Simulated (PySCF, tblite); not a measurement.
# C3H10O2SeSi: geometry, infrared bands and NMR shifts

What infrared bands and NMR shifts should C3H10O2SeSi (`CO[SiH2]OCC[SeH]`) show?

Programs: tblite 0.8.0 and PySCF 2.14.0, with density-fitted response routines of our own. Each step states its level of theory. These are calculated values for one molecule in the gas phase, unless marked as measured. Atoms count from 0, in the outputs and in this text.

### 1 The molecule as given

17 atoms, charge 0, multiplicity 1; geometry from: force field or distance geometry start.

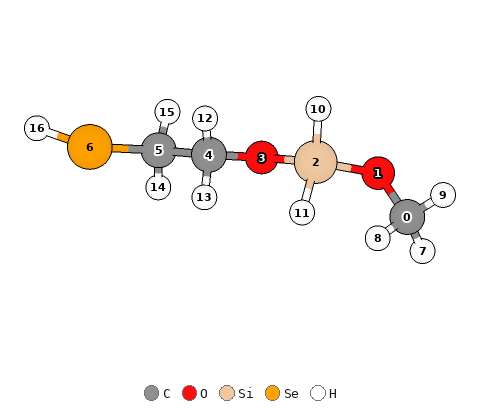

As it starts; carbon grey, oxygen red, silicon light orange, selenium orange, hydrogen white, atoms numbered; sticks join atoms by distance.

### 2 Relaxing the molecule with GFN2-xTB

The job: settings as JSON, then the geometry in Å.

```
{"job": {"kind": "relax", "xc": "GFN2-xTB", "basis": "xTB"}, "charge": 0, "multiplicity": 1}
C      3.561400     0.137900     0.224400
O      2.581600    -0.881800     0.313800
Si     1.168800    -0.225400    -0.375800
O     -0.142200    -0.627300     0.653900
C     -1.298600     0.000400     0.228300
C     -2.516400    -0.318000     1.097900
Se    -4.004700     0.637600     0.350500
H      4.076900     0.283000     1.193700
H      3.085300     1.120100    -0.031000
H      4.253100    -0.195300    -0.571100
H      0.943100    -0.745900    -1.757500
H      1.248000     1.261500    -0.394800
H     -1.572800    -0.248800    -0.802900
H     -1.090700     1.102900     0.355900
H     -2.331600    -0.041400     2.172300
H     -2.607100    -1.419500     1.081900
H     -5.360900     0.171900     0.900000
```

On the command line:

```console
$ OMP_NUM_THREADS=1 python probes_run.py task.json out
```

One launch serves the whole session: the jobs run in the order shown.

What it wrote:

```text
step      E/eV     max force
  0    -669.40950    2.906
  1    -669.77950    1.739
  2    -669.94981    1.103
  3    -670.01324    0.795
  4    -670.10411    0.565
  5    -670.14135    0.621
  6    -670.22747    0.730
  7    -670.25661    0.469
  8    -670.28721    0.323
  9    -670.30876    0.481
 10    -670.33097    0.518
 11    -670.35086    0.391
 12    -670.36563    0.292
 13    -670.37444    0.306
 14    -670.38459    0.344
 15    -670.39718    0.298
 16    -670.41031    0.304
 17    -670.42451    0.295
 18    -670.44078    0.433
 19    -670.46089    0.535
 20    -670.48720    0.526
 21    -670.51433    0.344
 22    -670.53223    0.333
 23    -670.54343    0.302
 24    -670.55400    0.402
 25    -670.56531    0.326
 26    -670.57650    0.267
 27    -670.58772    0.182
 28    -670.59334    0.189
 29    -670.60333    0.232
 30    -670.61178    0.247
 31    -670.61887    0.216
 32    -670.62336    0.215
 33    -670.62589    0.161
 34    -670.62947    0.170
 35    -670.63210    0.122
 36    -670.63474    0.096
 37    -670.63574    0.086
 38    -670.63723    0.095
 39    -670.63859    0.094
 40    -670.64012    0.087
 41    -670.64136    0.089
 42    -670.64271    0.081
 43    -670.64406    0.086
 44    -670.64537    0.086
 45    -670.64657    0.104
 46    -670.64762    0.090
 47    -670.64861    0.083
 48    -670.64956    0.079
 49    -670.65040    0.069
 50    -670.65128    0.073
 51    -670.65252    0.099
 52    -670.65439    0.110
 53    -670.65687    0.118
 54    -670.65943    0.127
 55    -670.66144    0.088
 56    -670.66263    0.065
 57    -670.66332    0.058
 58    -670.66393    0.057
 59    -670.66469    0.059
 60    -670.66565    0.061
 61    -670.66666    0.060
 62    -670.66751    0.061
 63    -670.66819    0.066
 64    -670.66881    0.054
 65    -670.66935    0.040
 66    -670.66982    0.053
 67    -670.67028    0.050
 68    -670.67069    0.043
 69    -670.67094    0.034
 70    -670.67122    0.026
 71    -670.67142    0.025
 72    -670.67155    0.023
 73    -670.67164    0.020
 74    -670.67173    0.024
 75    -670.67184    0.026
 76    -670.67196    0.025
 77    -670.67208    0.027
 78    -670.67219    0.025
 79    -670.67233    0.029
 80    -670.67248    0.033
 81    -670.67262    0.032
 82    -670.67273    0.027
 83    -670.67286    0.023
 84    -670.67303    0.028
 85    -670.67320    0.034
 86    -670.67333    0.032
 87    -670.67341    0.028
 88    -670.67349    0.026
 89    -670.67361    0.026
 90    -670.67373    0.021
 91    -670.67382    0.018
 92    -670.67386    0.015
 93    -670.67390    0.015
 94    -670.67397    0.021
 95    -670.67409    0.028
 96    -670.67424    0.029
 97    -670.67440    0.032
 98    -670.67459    0.038
 99    -670.67483    0.041
100    -670.67509    0.041
101    -670.67530    0.037
102    -670.67544    0.029
103    -670.67556    0.028
104    -670.67569    0.025
105    -670.67582    0.023
106    -670.67589    0.017
107    -670.67593    0.014
108    -670.67595    0.012
109    -670.67597    0.013
110    -670.67600    0.012
111    -670.67603    0.009
```

Relaxation path: (not every step is listed)

```tsv
step	energy from step 0 (eV)	largest force (eV/Å)
0	0.0000	2.9057
1	-0.3700	1.7392
2	-0.5403	1.1031
3	-0.6037	0.7950
4	-0.6946	0.5652
5	-0.7319	0.6209
6	-0.8180	0.7300
7	-0.8471	0.4694
8	-0.8777	0.3226
17	-1.0150	0.2947
26	-1.1670	0.2673
35	-1.2226	0.1220
44	-1.2359	0.0862
53	-1.2474	0.1179
62	-1.2580	0.0614
71	-1.2619	0.0248
80	-1.2630	0.0333
89	-1.2641	0.0258
98	-1.2651	0.0375
106	-1.2664	0.0171
107	-1.2664	0.0145
108	-1.2664	0.0117
109	-1.2665	0.0135
110	-1.2665	0.0121
111	-1.2665	0.0094
```

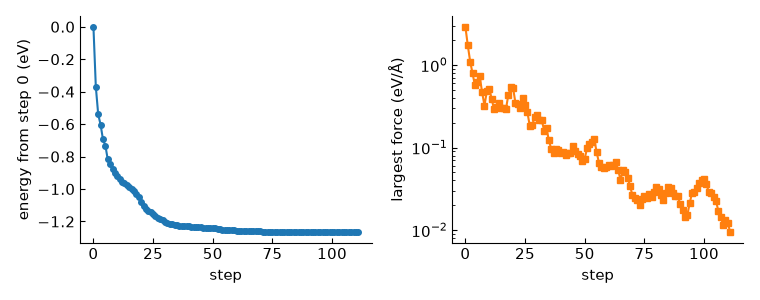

Energy and force, step by step.

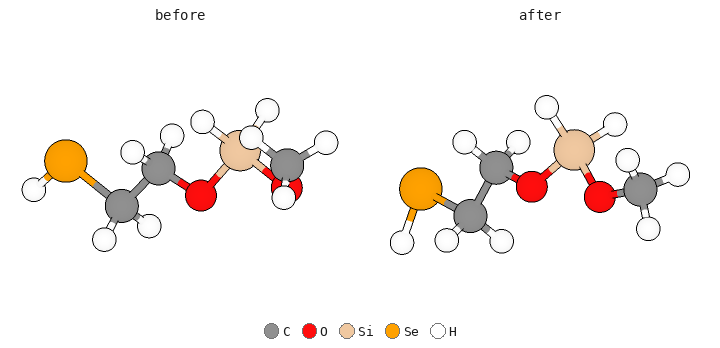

The geometry before (left) and after (right).

Distances of close pairs at the start and the end, largest changes first:

```tsv
bond	before (Å)	after (Å)	change (Å)
Si2–O3	1.715	1.613	-0.102
O1–Si2	1.704	1.610	-0.094
Se6–H16	1.536	1.448	-0.087
C5–Se6	1.920	1.970	+0.050
C5–H14	1.125	1.090	-0.035
C4–H13	1.129	1.099	-0.030
C0–H8	1.121	1.093	-0.028
C0–O1	1.417	1.390	-0.027
```

The end geometry stands in the next job.

### 3 Infrared spectrum with GFN2-xTB

The job: settings as JSON, then the geometry in Å.

```
{"job": {"kind": "ir", "xc": "GFN2-xTB", "basis": "xTB"}, "charge": 0, "multiplicity": 1}
C      3.613655    -0.135911     0.408046
O      2.238719    -0.126410     0.613308
Si     1.125361     0.264684    -0.481869
O     -0.196853     0.039410     0.413676
C     -1.502644     0.252308    -0.003565
C     -2.452313    -0.290004     1.047941
Se    -4.305808    -0.010446     0.442006
H      4.094509    -0.426725     1.342401
H      3.971432     0.852577     0.110296
H      3.885278    -0.847473    -0.375429
H      1.145094    -0.625294    -1.648201
H      1.253019     1.652533    -0.939513
H     -1.683074    -0.244954    -0.966833
H     -1.678919     1.326750    -0.152511
H     -2.315941     0.234072     1.993779
H     -2.290912    -1.358727     1.189837
H     -4.907601    -0.544359     1.646182
```

What it wrote:

```text
mode    cm-1     km/mol
  1      22.6      1.75
  2      42.6      4.63
  3      60.7      0.80
  4      83.2      0.32
  5     114.3      6.58
  6     130.6     14.50
  7     137.1      1.88
  8     141.4      0.32
  9     214.5      3.33
 10     290.1     10.64
 11     331.5     13.34
 12     584.1    192.37
 13     624.1      0.19
 14     632.7     11.75
 15     700.6      8.49
 16     774.1      2.88
 17     785.3    116.16
 18     817.4    192.46
 19     845.3    193.08
 20     875.6    201.93
 21     948.8      1.41
 22    1075.2     10.18
 23    1140.3      0.75
 24    1143.6    222.73
 25    1153.5    125.56
 26    1159.2    230.41
 27    1182.6    100.87
 28    1199.5     19.28
 29    1269.7      0.44
 30    1352.0      2.41
 31    1423.0      0.13
 32    1435.2     10.39
 33    1483.2      5.18
 34    1494.0      2.36
 35    1495.6      0.52
 36    2039.7    405.01
 37    2190.7    391.24
 38    2247.5    132.27
 39    2866.8     48.08
 40    2898.2     59.91
 41    2945.7     42.83
 42    2961.6     50.53
 43    2977.3     13.87
 44    2980.0     11.42
 45    2993.3     23.89
```

Hardware: 1 thread of Arm Neoverse N1, shared host.

Which atoms move in the most intense modes:

```tsv
cm⁻¹	km/mol	atoms
584	192.4	H11 36 %, H10 36 %, Si2 19 %
817	192.5	Si2 26 %, H11 16 %, H10 16 %, O1 13 %
845	193.1	H10 46 %, H11 45 %
876	201.9	Si2 34 %, O3 31 %, C4 20 %
1144	222.7	H7 25 %, C0 22 %, O1 15 %, H9 10 %
1159	230.4	H14 29 %, O3 18 %, C4 17 %
2040	405.0	H16 99 %
2191	391.2	H10 50 %, H11 46 %
```

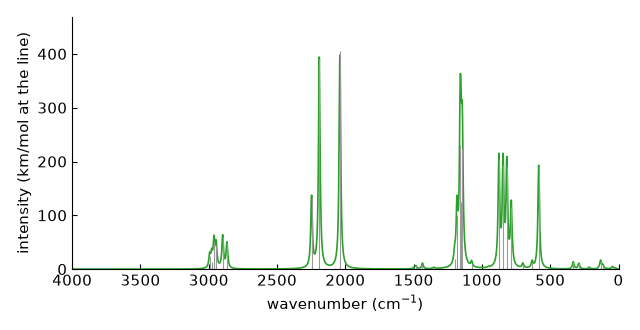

The infrared spectrum from these modes, unscaled. Lines are broadened to a width of 14 cm⁻¹ (Lorentzian).

### 4 Shielding tensors: PBE0/pcSseg-1

Settings changed since step 3:

```diff
@@ -1,2 +1,2 @@
-{"job": {"kind": "ir", "xc": "GFN2-xTB", "basis": "xTB"}, "charge": 0, "multiplicity": 1}
+{"job": {"kind": "nmr", "xc": "PBE0", "basis": "pcSseg-1"}, "charge": 0, "multiplicity": 1}
 C      3.613655    -0.135911     0.408046
```

With the program's defaults for keys left out, this is: GIAO PBE0/pcSseg-1 NMR shielding, non-relativistic, gas phase.

What it wrote:

```text
coarse grid: 64368 points
cycle   1  E = -2960.7120427739  dE = -1.514e-01  |g| = 1.101e+00  |ddm| = 3.674e+00
cycle   2  E = -2960.4815874656  dE =  2.305e-01  |g| = 1.473e+00  |ddm| = 1.893e+00
cycle   3  E = -2960.8549150080  dE = -3.733e-01  |g| = 2.246e-01  |ddm| = 1.437e+00
cycle   4  E = -2960.8633361550  dE = -8.421e-03  |g| = 3.607e-02  |ddm| = 1.675e-01
cycle   5  E = -2960.8634478184  dE = -1.117e-04  |g| = 9.463e-03  |ddm| = 2.584e-02
cycle   6  E = -2960.8634621607  dE = -1.434e-05  |g| = 3.934e-03  |ddm| = 1.027e-02
cycle   7  E = -2960.8634651028  dE = -2.942e-06  |g| = 9.012e-04  |ddm| = 3.283e-03
final grid: 134760 points
cycle   8  E = -2960.8634476485  dE =  6.725e-08  |g| = 1.186e-03  |ddm| = 1.566e-03
cycle   9  E = -2960.8634473731  dE =  2.754e-07  |g| = 1.746e-03  |ddm| = 1.818e-03
cycle  10  E = -2960.8634478948  dE = -5.217e-07  |g| = 1.258e-04  |ddm| = 1.108e-03
cycle  11  E = -2960.8634478979  dE = -3.145e-09  |g| = 1.093e-05  |ddm| = 1.040e-04
cycle  12  E = -2960.8634478979  dE = -3.001e-11  |g| = 4.313e-06  |ddm| = 1.608e-05
converged SCF energy = -2960.8634478979

GIAO shielding tensors (ppm)
atom      isotropic    diamagn.    paramagn.     s11        s22        s33       span
  0 C      136.796     239.490    -102.694    110.319    114.209    185.859     75.540
  1 O      329.389     401.271     -71.882    295.492    325.200    367.474     71.983
  2 Si     377.840     883.447    -505.608    343.810    356.340    433.370     89.560
  3 O      294.794     400.143    -105.348    258.528    290.190    335.666     77.138
  4 C      125.445     241.762    -116.317     96.017    113.248    167.071     71.054
  5 C      158.552     246.212     -87.661    133.632    168.856    173.167     39.535
  6 Se    1919.506    2995.405   -1075.899   1592.652   1727.054   2438.812    846.160
  7 H       27.713      26.821       0.892     23.347     25.558     34.235     10.888
  8 H       28.007      27.014       0.993     23.665     25.765     34.592     10.928
  9 H       27.992      27.292       0.699     23.645     25.773     34.557     10.912
 10 H       26.864      32.028      -5.163     23.723     25.306     31.564      7.841
 11 H       26.862      31.763      -4.901     23.691     25.251     31.643      7.953
 12 H       27.920      30.263      -2.343     21.566     30.162     32.033     10.468
 13 H       27.778      29.765      -1.987     21.550     30.150     31.635     10.085
 14 H       28.694      30.017      -1.323     21.928     28.787     35.368     13.440
 15 H       28.709      30.243      -1.534     21.936     28.833     35.358     13.422
 16 H       29.902      27.680       2.222     20.168     25.815     43.724     23.556
```

Run time: 65 s. Hardware: 1 thread of Arm Neoverse N1, shared host; peak memory 0.84 GiB.

Shifts follow as δ = σ(reference) − σ, with reference shieldings (ppm) from runs at the same level and on the same kind of geometry: ¹H TMS 31.72, ¹³C TMS 186.9, ²⁹Si TMS 349.2, ¹⁷O H2O 336.1, ⁷⁷Se Me2Se 1758. The references are single molecules in the gas phase, so shifts against H2O, NH3, PH3, H3PO4 or CFCl3 are not on the usual liquid scales and can be off by tens of ppm. Atoms listed in one row are averaged.

```tsv
atoms	environment	σ (ppm)	δ (ppm)
C4	sp3 CH2 bonded to O	125.4	61.5
C0	methyl carbon bonded to O	136.8	50.1
C5	sp3 CH2 bonded to Se	158.6	28.4
H10, H11	hydrogen on a silicon bonded to 2 O	26.86	4.85
H12, H13	hydrogen on an sp3 CH2 bonded to O	27.85	3.87
H7, H8, H9	hydrogen on a methyl carbon bonded to O	27.90	3.81
H14, H15	hydrogen on an sp3 CH2 bonded to Se	28.70	3.02
H16	hydrogen on a selenium bonded to C	29.90	1.81
O3	oxygen bonded to C, Si	294.8	41.3
O1	oxygen bonded to C, Si	329.4	6.7
Si2	silicon bonded to 2 O, 2 H	377.8	-28.7
Se6	selenium bonded to C, H	1920	-161
```

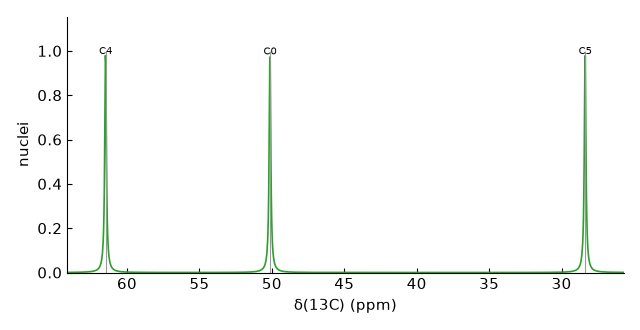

¹³C lines at the computed shifts, without couplings. Lines are broadened to a width of 0.13 ppm (Lorentzian).

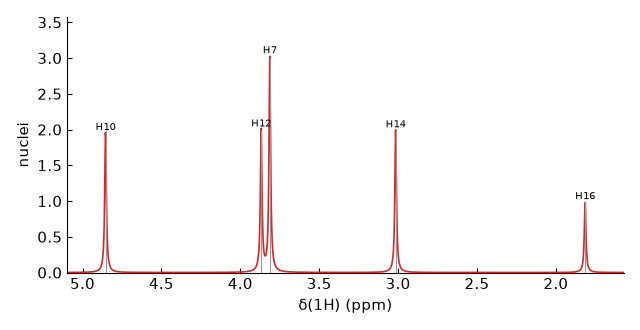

¹H lines at the computed shifts, without couplings. Lines are broadened to a width of 0.01 ppm (Lorentzian).

Charges from the same density, by scheme (e):

```tsv
atoms	Mulliken	IAO	Hirshfeld	ESP fit
C0	-0.01	-0.20	-0.03	-0.19
O1	-0.61	-0.63	-0.23	-0.29
Si2	0.93	1.24	0.44	0.66
O3	-0.61	-0.63	-0.21	-0.58
C4	0.10	-0.04	0.01	0.69
C5	-0.28	-0.36	-0.09	-0.71
Se6	-0.19	-0.02	-0.02	-0.25
```

ESP fit charges:

C0 -0.19; O1 -0.29; Si2 0.66; O3 -0.58; C4 0.69; C5 -0.71; Se6 -0.25; H7 0.11; H8 0.11; H9 0.11; H10 -0.14; H11 -0.14; H12 -0.02; H13 -0.03; H14 0.24; H15 0.24; H16 0.19

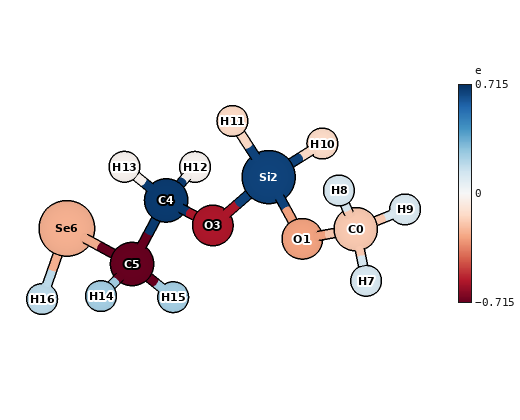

ESP fit charges, as colours on the atoms.

Mayer bond orders: C0–O1 0.90, O1–Si2 1.02, Si2–O3 0.99, O3–C4 0.90, C4–C5 1.02, C5–Se6 1.02.

### 5 What came out

```
                                                              quantity                             value
                             strongest single infrared mode (GFN2-xTB)             2040 cm⁻¹, 405 km/mol
                                          zero-point energy (GFN2-xTB)                     77.6 kcal/mol
                                ¹³C shifts against TMS (PBE0/pcSseg-1)              61.5, 50.1, 28.4 ppm
¹H shifts against TMS (PBE0/pcSseg-1, means over atoms taken as alike)  4.85, 3.87, 3.81, 3.02, 1.81 ppm
                                ¹⁷O shifts against H2O (PBE0/pcSseg-1)                     41.3, 6.7 ppm
                               ²⁹Si shifts against TMS (PBE0/pcSseg-1)                         -28.7 ppm
                             ⁷⁷Se shifts against Me2Se (PBE0/pcSseg-1)                          -161 ppm
```

What this shows: Over 111 steps the energy fell by 1.267 eV; of the close pairs, Si2–O3 changed most, 1.715 to 1.613 Å. All 45 modes are real, so the xTB geometry is a minimum. The strongest single mode, at 2040 cm⁻¹, moves mainly H16. GFN2-xTB is a fitted tight-binding method: band positions and strengths are rough. Its intensities can rank the bands wrongly. At PBE0/pcSseg-1: The widest tensor belongs to Se6: span 846 ppm, with a paramagnetic part of -1076 ppm. Spin-orbit coupling is left out, which matters for shieldings and couplings at and beside the heavy atoms.
